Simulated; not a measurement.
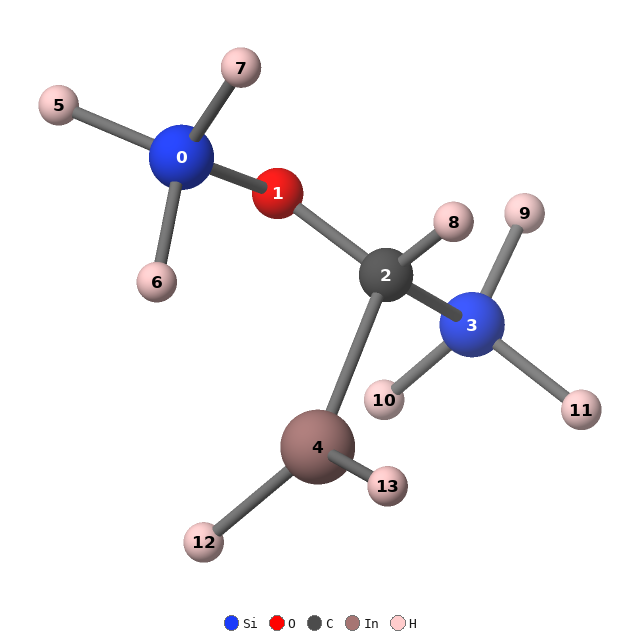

The structure as it stands in the input. Atoms are numbered from 0, in the order of the input.

Input:

```yaml
crystal:
  periodic: [false, false, false]
  atoms:
    - {symbol: Si, position_ang: [-1.492944, 1.451346, 0.818964]}
    - {symbol: O, position_ang: [0.090864, 1.127245, 0.576754]}
    - {symbol: C, position_ang: [0.415823, -0.265635, 0.380687]}
    - {symbol: Si, position_ang: [2.214426, -0.427241, -0.109868]}
    - {symbol: In, position_ang: [-0.910439, -1.139668, -1.176473]}
    - {symbol: H, position_ang: [-1.736420, 2.898717, 0.637169]}
    - {symbol: H, position_ang: [-2.257897, 0.660735, -0.224103]}
    - {symbol: H, position_ang: [-1.990235, 0.978893, 2.137100]}
    - {symbol: H, position_ang: [0.248888, -0.821452, 1.313245]}
    - {symbol: H, position_ang: [3.152649, 0.094295, 0.921873]}
    - {symbol: H, position_ang: [2.466637, 0.286314, -1.389389]}
    - {symbol: H, position_ang: [2.479060, -1.881586, -0.315365]}
    - {symbol: H, position_ang: [-0.888959, -0.375530, -2.722830]}
    - {symbol: H, position_ang: [-1.791446, -2.586453, -0.847765]}
basis:
  gaussian: {orbitals: def2-SVP}
hamiltonian: {xc: {name: BLYP}}
md: {timestep: 2 fs, n_steps: 30, ensemble: nve, temperature: 500, initial_velocities: maxwell_boltzmann, seed: 31}
```

Command:

```sh
dft run in.yaml --threads 2 --pin off --events-out ev --progress --plain --max-ram 32768MiB --backend cpu
```

Result (its end):

```
mean field -24147.94390983 eV, -887.4205706219 hartree, gradient 9.4e-6 eV, S^2 0.000000; 1 other end points of the search recorded, 0 dependent functions left out
the calculation of the forces begins
reference -24147.94439045 eV, -887.4205882844 hartree; 36, 36 occupied and 99, 99 virtual orbitals, 1531 factors
md step    30: t =    60.00 fs  T =   325.4 K  F+E_penalty+E_count = -24147.94390983 eV  E_kin = 0.504717 eV  conserved = -24147.43919294 eV  (29 SCF iters)
Total energy: -24147.94439045 eV, -887.4205882844 hartree
Atom 0 at    -1.565327     1.623656     1.090514 Å, force     1.690368    -0.042021     0.276974 eV/Å
Atom 1 at    -0.043318     1.229828     0.415235 Å, force     0.000686    -0.019310    -0.638792 eV/Å
Atom 2 at     0.465334    -0.128515     0.292951 Å, force    -1.059305    -0.211141     1.805147 eV/Å
Atom 3 at     2.291158    -0.473466    -0.040301 Å, force     0.156528    -0.118381     0.006355 eV/Å
Atom 4 at    -0.900803    -1.201637    -1.245105 Å, force     0.212673     0.165375     0.574661 eV/Å
Atom 5 at    -1.590020     3.098174     0.902002 Å, force    -0.469920     0.046875    -0.140875 eV/Å
Atom 6 at    -2.622891     0.733254     0.585057 Å, force    -0.554389    -0.051936    -0.648372 eV/Å
Atom 7 at    -1.538784     1.282538     2.528453 Å, force    -0.056021     0.055452     0.558700 eV/Å
Atom 8 at     0.320052    -0.591895     1.360628 Å, force     0.147515     0.027432    -1.391637 eV/Å
Atom 9 at     3.272230     0.153639     0.892076 Å, force     0.056938     0.225805     0.175653 eV/Å
Atom 10 at     2.803235    -0.259637    -1.425126 Å, force    -0.102437     0.157732    -0.211222 eV/Å
Atom 11 at     2.339348    -1.950637     0.216514 Å, force     0.021831    -0.147395    -0.025149 eV/Å
Atom 12 at    -0.811329    -0.643452    -2.866741 Å, force     0.089353     0.154623    -0.438094 eV/Å
Atom 13 at    -2.168594    -2.284445    -0.760463 Å, force    -0.133821    -0.243109     0.096651 eV/Å
Dipole moment:    -0.218934    -0.029749     0.074202 e Å
```

The run converged.

Run time: the run behind this (14 atoms in its input) took 93 s on 2 threads of AMD EPYC 7R13. The host was shared, so the time is rough. The program was a development build.
